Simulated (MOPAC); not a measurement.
## Property calculation of TaNHCl$_{2}$F

- system: TaNHCl$_{2}$F
- method: PM7, closed shell, dispersion built in, COSMO solvent dichloromethane (MOPAC 23.2.5)

The geometry comes from this level: GFN2-xTB.

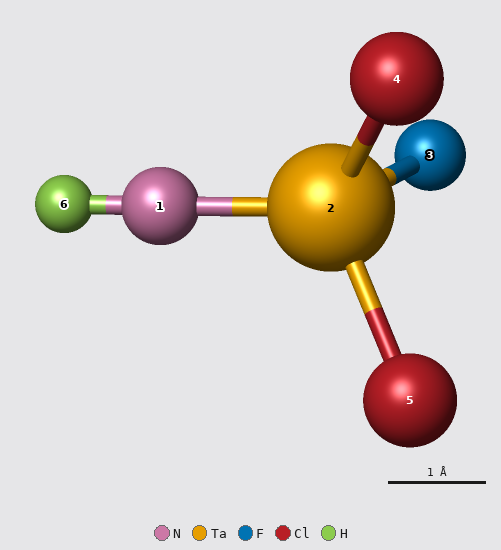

*The structure as given in the input (ball-and-stick view, seen at a tilt; atoms are numbered from 1 in the order of the input). Sticks mark near contacts.*

Bond lengths as drawn: Cl–Ta 2.22 Å, F–Ta 1.90 Å, H–N 1.01 Å and N–Ta 1.78 Å.

Input file (cl2fhnta.mop):
```
RELSCF=100 1SCF DENSITY EPS=8.93 BONDS PM7 AUX(PRECISION=6) T=10M THREADS=1
properties of Cl2FHNTa

N     -0.483570     0.596940     1.233310
Ta     0.148700    -0.165180    -0.247720
F      1.560110    -1.406030     0.050620
Cl    -1.370820    -1.309360    -1.396330
Cl     0.966040     1.273510    -1.731310
H     -0.820460     1.010100     2.091430
```

Machine: 1 thread of Intel Xeon (Granite Rapids), 64 GiB of memory available, shared host.

Command:
```bash
mopac cl2fhnta.mop
```

The program's output:
```
MOPAC v23.2.5
PM7 CALCULATION RESULTS

 *  PM7        - The PM7 Hamiltonian to be used
 *  EPS=8.93   - USE COSMO IMPLICIT SOLVATION MODEL
 *  1SCF       - DO 1 SCF AND THEN STOP
 *  THREADS=1  - MULTI-THREADING NOT USED
 *  RELSCF     - DEFAULT SCF CRITERION MULTIPLIED BY 100.0000
 *              (DEFAULT SCF CRITERION = 0.00010)
 *  AUX        - OUTPUT AUXILIARY INFORMATION
 *  DENSITY    - FINAL DENSITY MATRIX TO BE PRINTED
 *  BONDS      - FINAL BOND-ORDER MATRIX TO BE PRINTED
RELSCF=100 1SCF DENSITY EPS=8.93 BONDS PM7 AUX(PRECISION=6) T=10M THREADS=1
 properties of Cl2FHNTa

   ATOM   CHEMICAL          X               Y               Z
  NUMBER   SYMBOL      (ANGSTROMS)     (ANGSTROMS)     (ANGSTROMS)

     1       N         -0.48357000  *   0.59694000  *   1.23331000  *
     2      Ta          0.14870000  *  -0.16518000  *  -0.24772000  *
     3       F          1.56011000  *  -1.40603000  *   0.05062000  *
     4      Cl         -1.37082000  *  -1.30936000  *  -1.39633000  *
     5      Cl          0.96604000  *   1.27351000  *  -1.73131000  *
     6       H         -0.82046000  *   1.01010000  *   2.09143000  *

          CARTESIAN COORDINATES

    NO.       ATOM           X           Y           Z

     1         N         -0.4836      0.5969      1.2333
     2        Ta          0.1487     -0.1652     -0.2477
     3         F          1.5601     -1.4060      0.0506
     4        Cl         -1.3708     -1.3094     -1.3963
     5        Cl          0.9660      1.2735     -1.7313
     6         H         -0.8205      1.0101      2.0914

           Empirical Formula: H N Ta F Cl2  =     6 atoms

      MOLECULAR POINT GROUP   :   Cs

      RHF CALCULATION, NO. OF DOUBLY OCCUPIED LEVELS = 16

  SCF CRITERION =    0.1000E-01

 ALL CONVERGERS ARE NOW FORCED ON
 SHIFT=10, PULAY ON, CAMP-KING ON
 AND ITERATION COUNTER RESET

 -------------------------------------------------------------------------------
 RELSCF=100 1SCF DENSITY EPS=8.93 BONDS PM7 AUX(PRECISION=6) T=10M THREADS=1
 properties of Cl2FHNTa

     1SCF WAS SPECIFIED, SO BFGS WAS NOT USED
     SCF FIELD WAS ACHIEVED

                              PM7 CALCULATION

          FINAL HEAT OF FORMATION =       -204.54303 KCAL/MOL =    -855.80805 KJ/MOL
          VAN DER WAALS AREA      =        134.91 SQUARE ANGSTROMS

          DIELECTRIC ENERGY       =         -0.27910 EV
          COSMO AREA              =        134.91 SQUARE ANGSTROMS
          COSMO VOLUME            =        126.87 CUBIC ANGSTROMS

          IONIZATION POTENTIAL    =          9.370814 EV
          HOMO LUMO ENERGIES (EV) =         -9.371 -0.816
          NO. OF FILLED LEVELS    =         16
          MOLECULAR WEIGHT        =        285.8669         POINT GROUP:  Cs

          MOLECULAR DIMENSIONS (Angstroms)

            Atom       Atom       Distance
            H     6   Cl     5     4.22780
           Cl     4    F     3     3.26919
           Cl     5    F     3     2.55197

          SCF CALCULATIONS        =          2

          WALL-CLOCK TIME         =      0.328 SECONDS
          COMPUTATION TIME        =      0.323 SECONDS

   ATOM   CHEMICAL          X               Y               Z
  NUMBER   SYMBOL      (ANGSTROMS)     (ANGSTROMS)     (ANGSTROMS)

     1       N         -0.48357000  *   0.59694000  *   1.23331000  *
     2      Ta          0.14870000  *  -0.16518000  *  -0.24772000  *
     3       F          1.56011000  *  -1.40603000  *   0.05062000  *
     4      Cl         -1.37082000  *  -1.30936000  *  -1.39633000  *
     5      Cl          0.96604000  *   1.27351000  *  -1.73131000  *
     6       H         -0.82046000  *   1.01010000  *   2.09143000  *

                             CARTESIAN COORDINATES

   1    N       -0.483570000     0.596940000     1.233310000
   2   Ta        0.148700000    -0.165180000    -0.247720000
   3    F        1.560110000    -1.406030000     0.050620000
   4   Cl       -1.370820000    -1.309360000    -1.396330000
   5   Cl        0.966040000     1.273510000    -1.731310000
   6    H       -0.820460000     1.010100000     2.091430000

           Empirical Formula: H N Ta F Cl2  =     6 atoms

      MOLECULAR POINT GROUP   :   Cs

                  EIGENVALUES
 -37.79005 -32.18210 -25.38018 -24.92367 -15.45084 -15.29589 -14.65799 -14.11281
 -14.01377 -13.33364 -11.90437 -11.82820 -11.28687 -10.81438  -9.66894  -9.37081
  -0.81610   0.65860   0.72275   2.51942   2.72701   2.83736   7.42273  24.91267
  25.08604  25.36748  71.50689  71.56174  72.21459  72.25050  73.51830  73.63226
  74.04804  74.21553  74.50596  75.23796

              NET ATOMIC CHARGES AND DIPOLE CONTRIBUTIONS

  ATOM NO.   TYPE          CHARGE      No. of ELECS.   s-Pop       p-Pop       d-Pop
    1          N          -0.527890        5.5279     1.61447     3.91342
    2         Ta           0.835453        4.1645     0.63546     0.02303     3.50606
    3          F          -0.456733        7.4567     1.94274     5.51399
    4         Cl          -0.109456        7.1095     1.95623     5.14944     0.00379
    5         Cl          -0.112144        7.1121     1.95632     5.15204     0.00379
    6          H           0.370770        0.6292     0.62923
 DIPOLE           X         Y         Z       TOTAL
 POINT-CHG.    -2.861     2.709     1.159     4.107
 HYBRID         0.188    -0.085     0.627     0.660
 SUM           -2.673     2.624     1.786     4.150

                     DENSITY MATRIX IS

               S  N  1   PX  N  1   PY  N  1   PZ  N  1    S Ta  2   PX Ta  2
 ------------------------------------------------------------------------------
  S  N    1   1.614467
 PX  N    1  -0.001924   1.356624
 PY  N    1   0.002429   0.019940   1.343135
 PZ  N    1   0.003098   0.061336  -0.075549   1.213663
  S Ta    2   0.266712   0.151600  -0.191725  -0.422008   0.635460
 PX Ta    2  -0.026216   0.031600   0.012078   0.035932  -0.007636   0.007695
 PY Ta    2   0.032082   0.010740   0.024682  -0.042452   0.009161  -0.002495
 PZ Ta    2   0.065001   0.025664  -0.033185  -0.037485   0.018538  -0.000876
 X2 Ta    2  -0.026712  -0.360762  -0.383099   0.061403  -0.009832  -0.013028
 XZ Ta    2  -0.282739   0.451477   0.263202   0.274636  -0.037021   0.008643
 Z2 Ta    2   0.283648   0.451100  -0.524779   0.221696   0.028491  -0.001873
 YZ Ta    2   0.338929   0.265139   0.321239  -0.320085   0.033170  -0.021285
 XY Ta    2  -0.151875   0.194834  -0.126845   0.288237   0.053931  -0.010407
  S  F    3   0.018830   0.065946  -0.053228   0.051172   0.044657   0.029122
 PX  F    3   0.006297   0.007864   0.096475  -0.100514  -0.243534  -0.038701
 PY  F    3   0.006161   0.096232   0.048727   0.057997   0.221070   0.062620
 PZ  F    3   0.092446  -0.101739   0.058957  -0.131006   0.003000  -0.021129
  S Cl    4   0.010866  -0.071765  -0.027434  -0.008796   0.073884   0.000825
 PX Cl    4  -0.078437  -0.259237  -0.096908   0.037118   0.243387  -0.016654
 PY Cl    4   0.018934  -0.081762   0.094554  -0.041934   0.257092  -0.040576
 PZ Cl    4   0.067961   0.052319  -0.057626   0.053556   0.257773  -0.029172
 X2 Cl    4   0.003691   0.012402   0.000214  -0.005190   0.004691   0.000490
 XZ Cl    4   0.010187   0.007215  -0.000011  -0.011283   0.017780   0.000594
 Z2 Cl    4   0.005660  -0.013846  -0.011301   0.004722  -0.001314  -0.000557
 YZ Cl    4   0.022896  -0.011509  -0.006037  -0.016733   0.014826  -0.000589
 XY Cl    4   0.012869   0.012387  -0.013055  -0.006657   0.018453   0.000241
  S Cl    5   0.010796   0.018090   0.072207  -0.021588   0.073767  -0.000623
 PX Cl    5  -0.018470   0.122646  -0.041243   0.043505  -0.194019   0.019522
 PY Cl    5   0.085285  -0.051334  -0.277066   0.020327  -0.225689  -0.027197
 PZ Cl    5   0.059330   0.062339   0.006419   0.043199   0.319822   0.025122
 X2 Cl    5  -0.007115  -0.003492   0.012342   0.005262  -0.007070   0.000011
 XZ Cl    5  -0.020101  -0.001733  -0.007438   0.017012  -0.013497   0.000367
 Z2 Cl    5   0.013398   0.010525   0.014551  -0.005661   0.006737  -0.000210
 YZ Cl    5  -0.012242   0.000850   0.014592   0.012669  -0.021523   0.000142
 XY Cl    5   0.007264   0.012776  -0.008968  -0.001860   0.012608  -0.000446
  S  H    6   0.461660  -0.263641   0.318826   0.635152  -0.214103   0.009454

              PY Ta  2   PZ Ta  2   X2 Ta  2   XZ Ta  2   Z2 Ta  2   YZ Ta  2
 ------------------------------------------------------------------------------
 PY Ta    2   0.007474
 PZ Ta    2   0.001151   0.007859
 X2 Ta    2  -0.019607   0.001609   0.691253
 XZ Ta    2  -0.021576  -0.017041  -0.073453   0.718521
 Z2 Ta    2   0.007157   0.015053   0.021253   0.060820   0.770136
 YZ Ta    2   0.004957   0.023418  -0.058370   0.113683  -0.071467   0.704368
 XY Ta    2   0.001542  -0.020468   0.004289   0.057996   0.028836  -0.031774
  S  F    3  -0.025311   0.008503   0.032480   0.076888  -0.108015  -0.063410
 PX  F    3   0.063318  -0.015692   0.235179  -0.111252   0.108987   0.180748
 PY  F    3  -0.021602   0.013573   0.354547   0.184468  -0.109548  -0.054571
 PZ  F    3   0.018508   0.028438  -0.013794   0.248372   0.092692  -0.224777
  S Cl    4   0.001149   0.003353   0.064776   0.124926  -0.037099   0.094023
 PX Cl    4  -0.038808  -0.033805  -0.115102   0.180343   0.043829   0.301534
 PY Cl    4   0.005347  -0.028370   0.444379   0.410536   0.037949   0.025546
 PZ Cl    4  -0.025690   0.009109   0.145384   0.041097  -0.367908   0.050441
 X2 Cl    4  -0.000004   0.000503  -0.004678  -0.003675   0.000631   0.005797
 XZ Cl    4   0.000256   0.000878  -0.009562  -0.001507  -0.004488  -0.001967
 Z2 Cl    4   0.000051   0.000095   0.007094  -0.009572   0.000446  -0.004781
 YZ Cl    4   0.000469   0.001436   0.008787  -0.012585  -0.004782   0.005919
 XY Cl    4   0.000630   0.000766   0.000003  -0.003194   0.014290  -0.005746
  S Cl    5  -0.000440   0.003541  -0.081601  -0.087929   0.018894  -0.162694
 PX Cl    5  -0.029272   0.027595   0.339582  -0.151891  -0.150302   0.376836
 PY Cl    5  -0.013515   0.043315  -0.052802   0.265456  -0.214906   0.211554
 PZ Cl    5   0.038721  -0.008208  -0.264082  -0.169668  -0.268854  -0.295977
 X2 Cl    5   0.000273  -0.000715  -0.000543   0.005304  -0.003467  -0.005873
 XZ Cl    5  -0.000679  -0.001215   0.009163   0.004801   0.003436  -0.007973
 Z2 Cl    5   0.000590   0.000599  -0.008806   0.002262  -0.004673   0.010359
 YZ Cl    5   0.000622  -0.001208  -0.011396   0.001131   0.002817  -0.002392
 XY Cl    5  -0.000142   0.000412  -0.000645   0.010098   0.012206   0.004139
  S  H    6  -0.011021  -0.018820   0.002141   0.043098  -0.037319  -0.053523

              XY Ta  2    S  F  3   PX  F  3   PY  F  3   PZ  F  3    S Cl  4
 ------------------------------------------------------------------------------
 XY Ta    2   0.621781
  S  F    3  -0.233124   1.942744
 PX  F    3   0.325716   0.077622   1.802585
 PY  F    3  -0.218957  -0.070482   0.052070   1.807317
 PZ  F    3   0.054051  -0.000993   0.024123  -0.015871   1.904088
  S Cl    4   0.142969   0.015761  -0.030833  -0.020539  -0.011076   1.956228
 PX Cl    4   0.250724   0.046100  -0.019712   0.024359  -0.001894  -0.078389
 PY Cl    4  -0.000091  -0.028245  -0.017149  -0.196103  -0.070159  -0.076223
 PZ Cl    4   0.435534   0.032123  -0.054533  -0.043090   0.015019  -0.085141
 X2 Cl    4  -0.000562   0.014118  -0.006192  -0.007490  -0.012902  -0.001917
 XZ Cl    4  -0.004110   0.017253  -0.018742   0.002094   0.000718  -0.004211
 Z2 Cl    4   0.006888  -0.007036   0.005095  -0.003803   0.006327   0.000033
 YZ Cl    4  -0.005702   0.001169  -0.001246   0.013408  -0.000604  -0.002154
 XY Cl    4   0.001094  -0.000985  -0.001701   0.013405   0.003757  -0.003428
  S Cl    5   0.095727   0.015684   0.015721   0.030663  -0.017747   0.011414
 PX Cl    5   0.201045   0.037165  -0.177812  -0.013863   0.097165  -0.042327
 PY Cl    5  -0.132665  -0.038362   0.015036  -0.010768   0.010225  -0.020876
 PZ Cl    5   0.366507   0.033225   0.060884   0.064455  -0.012424  -0.012531
 X2 Cl    5   0.000022  -0.010841  -0.001483  -0.002119   0.012535  -0.000483
 XZ Cl    5   0.007501   0.001697   0.015589   0.002061  -0.002678   0.001238
 Z2 Cl    5   0.004732  -0.002696   0.000290   0.000385   0.006141   0.001472
 YZ Cl    5   0.003435  -0.019549   0.007266  -0.019055   0.003581  -0.002207
 XY Cl    5   0.004077  -0.005953  -0.010786  -0.002102   0.008134   0.002622
  S  H    6   0.045646   0.005337  -0.049004   0.040419  -0.030660   0.009135

              PX Cl  4   PY Cl  4   PZ Cl  4   X2 Cl  4   XZ Cl  4   Z2 Cl  4
 ------------------------------------------------------------------------------
 PX Cl    4   1.782222
 PY Cl    4  -0.081004   1.681633
 PZ Cl    4  -0.123703  -0.097603   1.685581
 X2 Cl    4  -0.003976  -0.001940   0.001475   0.000476
 XZ Cl    4   0.000429   0.003399   0.002145   0.000351   0.000964
 Z2 Cl    4   0.004926  -0.001571  -0.000115  -0.000165  -0.000141   0.000464
 YZ Cl    4   0.003168   0.004426   0.003658   0.000069   0.000414   0.000214
 XY Cl    4   0.000630   0.000307   0.004678   0.000099   0.000420  -0.000054
  S Cl    5   0.014378   0.041885  -0.020638   0.000389   0.002201   0.001204
 PX Cl    5  -0.027165  -0.035578  -0.118948   0.009824  -0.004161   0.009010
 PY Cl    5  -0.028427  -0.014965   0.012161  -0.007224  -0.000411   0.002450
 PZ Cl    5  -0.045198   0.095179  -0.209243   0.003483   0.021486   0.008803
 X2 Cl    5  -0.011184   0.006750  -0.001439  -0.000228  -0.000220  -0.000026
 XZ Cl    5  -0.000813   0.000440  -0.002976  -0.000210  -0.000582   0.000125
 Z2 Cl    5   0.000950  -0.006432   0.016133   0.000139   0.000226  -0.000142
 YZ Cl    5  -0.006179  -0.009835  -0.018088  -0.000183  -0.000622   0.000037
 XY Cl    5   0.013886   0.016658  -0.003716   0.000041   0.000274  -0.000019
  S  H    6   0.070980   0.042219   0.025530  -0.004279  -0.004310   0.004124

              YZ Cl  4   XY Cl  4    S Cl  5   PX Cl  5   PY Cl  5   PZ Cl  5
 ------------------------------------------------------------------------------
 YZ Cl    4   0.000927
 XY Cl    4   0.000350   0.000962
  S Cl    5  -0.001013   0.002858   1.956316
 PX Cl    5   0.005665  -0.013895   0.055661   1.722182
 PY Cl    5   0.001064  -0.017739   0.071863  -0.059945   1.802836
 PZ Cl    5   0.007915   0.004629  -0.104093   0.088180   0.123503   1.627024
 X2 Cl    5  -0.000287  -0.000204   0.002108  -0.001754  -0.003852  -0.001661
 XZ Cl    5  -0.000494  -0.000304   0.001834   0.003667   0.002418  -0.004439
 Z2 Cl    5   0.000142   0.000164  -0.001134   0.000456  -0.005258   0.002083
 YZ Cl    5  -0.000757  -0.000576   0.005120   0.003367  -0.001043  -0.003518
 XY Cl    5   0.000107   0.000388  -0.002092   0.000963  -0.000467   0.003414
  S  H    6  -0.001402  -0.005463   0.009071  -0.030655  -0.069788   0.039916

              X2 Cl  5   XZ Cl  5   Z2 Cl  5   YZ Cl  5   XY Cl  5    S  H  6
 ------------------------------------------------------------------------------
 X2 Cl    5   0.000435
 XZ Cl    5   0.000119   0.000745
 Z2 Cl    5  -0.000003  -0.000401   0.000602
 YZ Cl    5   0.000432   0.000365  -0.000119   0.001260
 XY Cl    5  -0.000099  -0.000220   0.000073  -0.000286   0.000744
  S  H    6   0.004661   0.001661   0.002443   0.006472  -0.003597   0.629230

          ATOMIC ORBITAL ELECTRON POPULATIONS

     Atom    s        px        py        pz      x^2-y^2     xz        z^2       yz        xy
    1  N   1.61447   1.35662   1.34314   1.21366
    2 Ta   0.63546   0.00769   0.00747   0.00786   0.69125   0.71852   0.77014   0.70437   0.62178
    3  F   1.94274   1.80258   1.80732   1.90409
    4 Cl   1.95623   1.78222   1.68163   1.68558   0.00048   0.00096   0.00046   0.00093   0.00096
    5 Cl   1.95632   1.72218   1.80284   1.62702   0.00044   0.00075   0.00060   0.00126   0.00074
    6  H   0.62923

          BONDING CONTRIBUTION OF EACH M.O.

  0.2454  1.2034  0.2234  0.1411  0.9737  0.9728  1.7240  0.9850  1.1815  1.1010
  1.0139  0.6334  0.5084  0.4856  1.0289  0.9763 -1.6716 -1.9184 -1.9142 -2.2579
 -1.8006 -2.0103 -1.6910 -0.0161 -0.0351 -0.0512 -0.0010 -0.0012 -0.0018 -0.0014
 -0.0032 -0.0019 -0.0043 -0.0032 -0.0045 -0.0090

            (VALENCIES)   BOND ORDERS

     1  N     (3.312)     2 Ta 2.192     6  H 0.788     4 Cl 0.124     5 Cl 0.124     3  F 0.084

     2 Ta     (5.363)     1  N 2.192     4 Cl 1.177     5 Cl 1.174     3  F 0.766     6  H 0.055

     3  F     (0.969)     2 Ta 0.766     1  N 0.084     4 Cl 0.057     5 Cl 0.057

     4 Cl     (1.445)     2 Ta 1.177     1  N 0.124     5 Cl 0.080     3  F 0.057

     5 Cl     (1.442)     2 Ta 1.174     1  N 0.124     4 Cl 0.080     3  F 0.057

     6  H     (0.863)     1  N 0.788     2 Ta 0.055

 *                    *
 * JOB ENDED NORMALLY *
 *                    *

 TOTAL JOB TIME:             0.34 SECONDS

 == MOPAC DONE ==
```

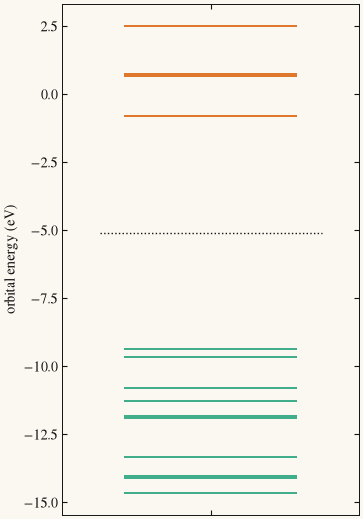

*Orbital energies near the frontier; the dotted line parts filled from empty levels, and levels within 0.02 eV of each other stand side by side.*

Highest filled −9.37 eV, lowest empty −0.82 eV, 8.55 eV apart.

Summary:

```json
{"quantity": "outcome", "value": "converged"}
{"quantity": "heat of formation", "value": "−204.54 kcal/mol"}
{"quantity": "basis functions", "value": "36"}
{"quantity": "HOMO", "value": "−9.37 eV"}
{"quantity": "LUMO", "value": "−0.82 eV"}
{"quantity": "dipole moment", "value": "4.15 D"}
{"quantity": "peak memory", "value": "0.11 GiB"}
```

Remarks:

These settings are looser than, or depart from, a standard set-up, so the numbers are not reference values for this system. MOPAC's energies along a path are heats of formation.
